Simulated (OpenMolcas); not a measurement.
**InH$_{2}$OF: excited-state calculation (part 1 of 3)**

The run: excited-state calculation of InH$_{2}$OF, SMILES [OH][InH][F]. Method and program: CIS/STO-3G, RHF (OpenMolcas 26.06).

The geometry comes from this level: PBE0-D4/def2-TZVP.

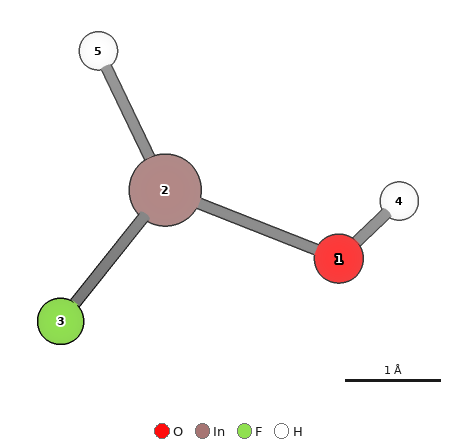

*The input geometry (ball-and-stick view, seen at an oblique angle; atoms are numbered from 1 in the order of the input). Sticks mark near contacts.*

Bond lengths as drawn: F–In 1.94 Å, H–In 1.69 Å, H–O 0.96 Å and In–O 1.97 Å.

Input
```
&gateway
 basisset
 O.STO-3G....
 O1 -1.279500 -0.345900 -0.577400 angstrom
 End of Basis
 basisset
 In.STO-3G....
 In2 0.480100 0.042500 0.210000 angstrom
 End of Basis
 basisset
 F.STO-3G....
 F3 1.185900 -1.654700 0.841500 angstrom
 End of Basis
 basisset
 H.STO-3G....
 H4 -1.725200 0.429800 -0.925700 angstrom
 H5 1.388500 1.454700 0.410200 angstrom
 End of Basis

&seward

&rasscf
 fileorb=$CurrDir/step1.ScfOrb
 spin=1
 nactel=28 1 1
 inactive=20
 ras1=14
 ras2=0
 ras3=5
 ciroot=8 8 1
 orblisting=Nothing
 orbappear=Compact
 cionly

&rassi
 nrofjobiphs=1 all
```

Hardware: 1 thread of AMD EPYC (Zen 3), 192 GiB of memory available, shared host.

Command:
```bash
export MOLCAS_MEM=1860
pymolcas step2.input > step2.log
```

What the program printed
```
--- Start Module: gateway ---

                                              &GATEWAY

                       available to each process: 1.9 GB of memory, 1 thread

++    Symmetry information:
      ---------------------

                    Character Table for C1

                             E
                    a        1  x, y, xy, Rz, z, xz, Ry, yz, Rx, I
--

++    Basis set information:
      ----------------------

      Basis set label: O.STO-3G.........

      Electronic valence basis set:
      ------------------
      Associated Effective Charge   8.000000 au
      Associated Actual Charge      8.000000 au
      Nuclear Model: Point charge

      Shell  nPrim  nBasis  Cartesian Spherical Contaminant
         s       6       2        X
         p       3       1        X

      Basis set label: IN.STO-3G.........

      Electronic valence basis set:
      ------------------
      Associated Effective Charge  49.000000 au
      Associated Actual Charge     49.000000 au
      Nuclear Model: Point charge

      Shell  nPrim  nBasis  Cartesian Spherical Contaminant
         s      15       5        X
         p      12       4        X
         d       6       2                 X

      Basis set label: F.STO-3G.........

      Electronic valence basis set:
      ------------------
      Associated Effective Charge   9.000000 au
      Associated Actual Charge      9.000000 au
      Nuclear Model: Point charge

      Shell  nPrim  nBasis  Cartesian Spherical Contaminant
         s       6       2        X
         p       3       1        X

      Basis set label: H.STO-3G.........

      Electronic valence basis set:
      ------------------
      Associated Effective Charge   1.000000 au
      Associated Actual Charge      1.000000 au
      Nuclear Model: Point charge

      Shell  nPrim  nBasis  Cartesian Spherical Contaminant
         s       3       1        X
--

++    Molecular structure info:
      -------------------------

                    ************************************************
                    **** Cartesian Coordinates / bohr, angstrom ****
                    ************************************************

     Center  Label                x              y              z                     x              y              z
        1      O1              -2.417905      -0.653656      -1.091128             -1.279500      -0.345900      -0.577400
        2      IN2              0.907258       0.080313       0.396842              0.480100       0.042500       0.210000
        3      F3               2.241026      -3.126930       1.590205              1.185900      -1.654700       0.841500
        4      H4              -3.260156       0.812204      -1.749319             -1.725200       0.429800      -0.925700
        5      H5               2.623885       2.748985       0.775166              1.388500       1.454700       0.410200

                    ***************************************
                    *    InterNuclear Distances / bohr    *
                    ***************************************

               1 O1            2 IN2           3 F3            4 H4            5 H5
    1 O1       0.000000
    2 IN2      3.716110        0.000000
    3 F3       5.917116        3.672800        0.000000
    4 H4       1.814208        4.744366        7.545343        0.000000
    5 H5       6.362441        3.195582        5.944513        6.689251        0.000000

                    *******************************************
                    *    InterNuclear Distances / angstrom    *
                    *******************************************

               1 O1            2 IN2           3 F3            4 H4            5 H5
    1 O1       0.000000
    2 IN2      1.966480        0.000000
    3 F3       3.131203        1.943562        0.000000
    4 H4       0.960037        2.510610        3.992823        0.000000
    5 H5       3.366859        1.691029        3.145701        3.539799        0.000000
--

            Nuclear Potential Energy            271.91164150 au

--- Stop Module: gateway /rc=_RC_ALL_IS_WELL_ ---

--- Start Module: seward ---

                                              &SEWARD

                       available to each process: 1.9 GB of memory, 1 thread

               SEWARD will generate:
                  Multipole Moment integrals up to order  2
                  Kinetic Energy integrals
                  Nuclear Attraction integrals (point charge)
                  One-Electron Hamiltonian integrals
                  Velocity integrals
                  Orbital angular momentum around (  0.7077  -0.3755   0.3777 )
                  Velocity quadrupole around (  0.7077  -0.3755   0.3777 )
                  Two-Electron Repulsion integrals

                   Integrals are discarded if absolute value <: 1.00E-14
                   Integral cutoff threshold is set to       <: 1.00E-16

            Nuclear Potential Energy            271.91164150 au

      Basis set specifications :
      Symmetry species         a
      Basis functions           39

--- Stop Module: seward /rc=_RC_ALL_IS_WELL_ ---
--- Module seward spent 1 second ---

--- Start Module: rasscf ---

                                              &RASSCF

                       available to each process: 1.9 GB of memory, 1 thread

      Header of the ONEINT file:
      --------------------------

      OrdInt status: non-squared

      Cartesian coordinates in angstrom:
      -----------------------------------------------------
      No.  Label        X            Y            Z
      -----------------------------------------------------
       1   O1        -1.27950000  -0.34590000  -0.57740000
       2   IN2        0.48010000   0.04250000   0.21000000
       3   F3         1.18590000  -1.65470000   0.84150000
       4   H4        -1.72520000   0.42980000  -0.92570000
       5   H5         1.38850000   1.45470000   0.41020000
      -----------------------------------------------------
      Nuclear repulsion energy =  271.91164150

++    Wave function specifications:
      -----------------------------

      Number of closed shell electrons          40
      Number of electrons in active shells      28
      Max number of holes in RAS1 space          1
      Max nr of electrons in RAS3 space          1
      Number of inactive orbitals               20
      Number of active orbitals                 19
      Number of secondary orbitals               0
      Spin quantum number                      0.0
      State symmetry                             1
--

++    Orbital specifications:
      -----------------------

      Symmetry species                           1
                                                 a
      Frozen orbitals                            0
      Inactive orbitals                         20
      Active orbitals                           19
      RAS1 orbitals                             14
      RAS2 orbitals                              0
      RAS3 orbitals                              5
      Secondary orbitals                         0
      Deleted orbitals                           0
      Number of basis functions                 39
--

++    CI expansion specifications:
      ----------------------------

      Number of CSFs                            71
      Number of spin combinations               71
      Number of determinants                   141
      Number of root(s) required                 8
      Root chosen for geometry opt.              8
      CI roots used                              1     2     3     4     5     6     7     8
      weights                                0.125 0.125 0.125 0.125 0.125 0.125 0.125 0.125
      highest root included in the CI            8
      max. size of the explicit Hamiltonian     71
--

++    Optimization specifications:
      ----------------------------

      RASSCF algorithm: Conventional
      Maximum number of macro iterations       200
      Maximum number of SX iterations          100
      Threshold for RASSCF energy            1.000E-08
      Threshold for max MO rotation          1.000E-01
      Threshold for max BLB element          1.000E-04
      Level shift parameter                  5.000E-01
      Make Quasi-Newton update
--

      The MO-coefficients are taken from the file:
      step1.ScfOrb
      Title: SCF orbitals

      Total molecular charge    0.00

      ************************************************************************************************************************
      *                                            Wave function control section                                             *
      ************************************************************************************************************************

                                         CASCI only, no orbital optimization will be done.
                                         -------------------------------------------------

          iter iter root      energy       change     param      element    value   shift minimum  type update hh:mm:ss
 Nr of preliminary CI iterations:   1
        1   1    0    0 -5855.65030978    0.00E+00   0.00E+00   32  37 1 -9.71E-02*  0.00   0.00    SX    NO    0:00:00

      ************************************************************************************************************************
                                                      Wave function printout:
                       occupation of active orbitals, and spin coupling of open shells (u,d: Spin up or down)
      ************************************************************************************************************************

      Note: transformation to natural orbitals
      has been made, which may change the order of the CSFs.

      printout of CI-coefficients larger than  0.05 for root  1
      energy=   -5855.915429
      conf/sym  1111111111111111111     Coeff  Weight
             1  2222222222222200000   1.00000 1.00000

      printout of CI-coefficients larger than  0.05 for root  2
      energy=   -5855.645489
      conf/sym  1111111111111111111     Coeff  Weight
             2  2222222222222ud0000  -0.98110 0.96255
            12  22222222222u22d0000   0.06029 0.00364
            42  22222u22222222d0000   0.16104 0.02593

      printout of CI-coefficients larger than  0.05 for root  3
      energy=   -5855.629615
      conf/sym  1111111111111111111     Coeff  Weight
             2  2222222222222ud0000   0.06291 0.00396
             5  222222222222u20d000   0.05458 0.00298
            12  22222222222u22d0000   0.97317 0.94706
            32  2222222u222222d0000   0.10036 0.01007
            52  222u2222222222d0000   0.12879 0.01659
            57  22u22222222222d0000  -0.13493 0.01821

      printout of CI-coefficients larger than  0.05 for root  4
      energy=   -5855.620873
      conf/sym  1111111111111111111     Coeff  Weight
             5  222222222222u20d000  -0.90005 0.81010
             7  222222222222u200d00   0.14267 0.02036
             9  222222222222u2000d0   0.21323 0.04547
            12  22222222222u22d0000   0.05797 0.00336
            19  2222222222u22200d00  -0.34194 0.11692

      printout of CI-coefficients larger than  0.05 for root  5
      energy=   -5855.614796
      conf/sym  1111111111111111111     Coeff  Weight
             3  222222222222u2d0000   0.71112 0.50569
             4  2222222222222u0d000   0.55010 0.30261
             8  2222222222222u000d0  -0.11707 0.01371
            13  22222222222u220d000  -0.21899 0.04796
            17  2222222222u222d0000  -0.05182 0.00268
            23  222222222u22220d000   0.11840 0.01402
            24  222222222u222200d00   0.29761 0.08857
            28  22222222u222220d000  -0.09459 0.00895
            47  2222u222222222d0000  -0.07103 0.00505

      printout of CI-coefficients larger than  0.05 for root  6
      energy=   -5855.600960
      conf/sym  1111111111111111111     Coeff  Weight
             3  222222222222u2d0000  -0.43317 0.18764
             4  2222222222222u0d000   0.22343 0.04992
             6  2222222222222u00d00   0.39790 0.15832
            13  22222222222u220d000   0.14249 0.02030
            14  22222222222u2200d00   0.05101 0.00260
            17  2222222222u222d0000  -0.10675 0.01139
            23  222222222u22220d000   0.58854 0.34638
            24  222222222u222200d00   0.42385 0.17965
            25  222222222u2222000d0  -0.11132 0.01239
            28  22222222u222220d000  -0.08876 0.00788
            29  22222222u2222200d00  -0.11886 0.01413
            47  2222u222222222d0000   0.05705 0.00325

      printout of CI-coefficients larger than  0.05 for root  7
      energy=   -5855.595253
      conf/sym  1111111111111111111     Coeff  Weight
             5  222222222222u20d000   0.06199 0.00384
             7  222222222222u200d00  -0.44202 0.19538
            18  2222222222u2220d000  -0.75159 0.56489
            19  2222222222u22200d00  -0.45158 0.20392
            20  2222222222u222000d0   0.14629 0.02140
            27  22222222u22222d0000  -0.06184 0.00382

      printout of CI-coefficients larger than  0.05 for root  8
      energy=   -5855.580064
      conf/sym  1111111111111111111     Coeff  Weight
             3  222222222222u2d0000  -0.06518 0.00425
             4  2222222222222u0d000   0.23107 0.05339
             6  2222222222222u00d00  -0.11098 0.01232
            13  22222222222u220d000   0.29430 0.08661
            14  22222222222u2200d00   0.27974 0.07825
            17  2222222222u222d0000  -0.81204 0.65941
            23  222222222u22220d000  -0.26011 0.06766
            24  222222222u222200d00  -0.07938 0.00630
            25  222222222u2222000d0   0.05550 0.00308
            28  22222222u222220d000  -0.09470 0.00897
            34  2222222u22222200d00  -0.05891 0.00347
            37  222222u2222222d0000  -0.08259 0.00682

      Natural orbitals and occupation numbers for root  1
      sym 1:   2.000000   2.000000   2.000000   2.000000   2.000000   2.000000   2.000000   2.000000   2.000000   2.000000
               2.000000   2.000000   2.000000   2.000000   0.000000  -0.000000  -0.000000  -0.000000  -0.000000
```

Cost: the OpenMolcas run behind this (5 atoms in its input) needed 42 s (wall time) on one thread of AMD EPYC 7R43 (Zen 3). The machine was shared with other jobs, which can slow a run.
